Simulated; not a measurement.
# Is the response still linear at 0.35 V/Å? F-SiSi-F chair monolayer

The dipole of a slab grows in proportion to a weak field along its normal. Does the weak-field slope carry to a strong field?

How it was computed: unnamed code, plane waves with PAW datasets (the program's set soft_2), r2SCAN-D4; atoms held at their relaxed places, 18 Å of vacuum, dipole correction, cell area 13.32 Å², 18×18 k-points, smearing 0.02585 eV. Without field the slab has a gap of 0.82 eV.

```tsv
run	field (V/Å)	dipole (e·Å)
run 1	−0.10	−0.02350
run 2	0.00	0.00000
run 3	0.10	0.02350
run 4	0.35	?
```

Q: Estimate the withheld value from the rows shown.

A least-squares line through the 3 rows shown has slope 0.235000 and intercept 0.000000; no row lies more than 0.00001 e·Å off it. A perfect conductor with that slope would be 180.95 × 0.23500 / 13.32 = 3.19 Å thick. At 0.35 it gives 0.235000 × 0.35 + 0.000000 = 0.08225 e·Å, beyond the rows fitted. Rounding and scatter of the rows alone allow about ±0.00002 e·Å there.

The run itself gives 0.08226 e·Å: a miss of +0.00001 e·Å. That is under 1 % of the induced dipole, so the response is still linear.

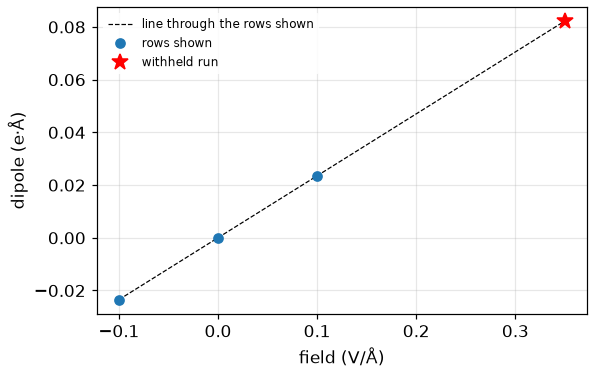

The fit and the withheld run.

**Limits.** Ions are held, so this is the electronic response. Of the series that stay linear within 1 %, this collection keeps about one in seven, and it keeps all that bend.

Wall times in the study that this comes from, which may hold more runs than are used here (SiF, 4 atoms), all on 4 threads of Intel Xeon Platinum 8488C (Sapphire Rapids), shared host:

| run | level | k-mesh | cutoff | runs | wall time |
| --- | --- | --- | --- | --- | --- |
| cell relaxation | r2SCAN-D4 | 12×12×1 | 500 eV | 1 | 36 s |
| SCF, bands and DOS | r2SCAN-D4 | 18×18×1 | 500 eV | 2 | 25 to 26 s each |
| SCF and bands | r2SCAN-D4 | 18×18×1 | 500 eV | 4 | 10 s each |
| SCF | LDA | 6×6×1 | 420 eV | 2 | 0.95 to 0.97 s each |
| SCF | PBE | 6×6×1 | 420 eV | 2 | 0.96 to 0.97 s each |
| SCF | r2SCAN | 6×6×1 | 500 eV | 2 | 2.6 s each |
| SCF | HSE06 | 6×6×1 | 420 eV | 2 | 18 to 19 s each |

[Logs are printed without paths, hosts, clocks, repeated set-up lines and the standing remarks that a program may print on its own settings, such as how far it seeks lower states.]
